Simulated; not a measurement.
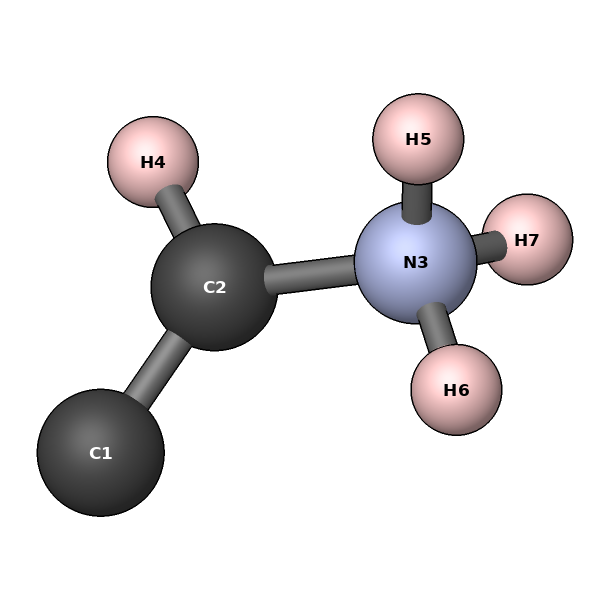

The questions are on Mulliken charges. The species has charge +1 and is a spin singlet. The computed structure is the end point of a PBE0-D4/def2-TZVP optimisation. No frequency run is at hand to confirm it as a minimum. Method: RKS PBE0-D4/def2-TZVP.

Which atom carries the highest charge (most positive or least negative)?

Answer. H5, H6, H7 (0.35 e).

And the lowest?

Answer. N3 (−0.27 e).

List the Mulliken charges.

| atom | value (e) |
| --- | --- |
| C1 | 0.03 |
| C2 | −0.06 |
| N3 | −0.27 |
| H4 | 0.25 |
| H5 | 0.35 |
| H6 | 0.35 |
| H7 | 0.35 |

Mulliken values depend strongly on the basis set and can even reverse the polarity of a bond.

The PBE0-D4/def2-TZVP run behind this (7 atoms in its input) took 11 s on 2 threads of Arm Neoverse V2. The host was shared with other jobs. The program was a development build.
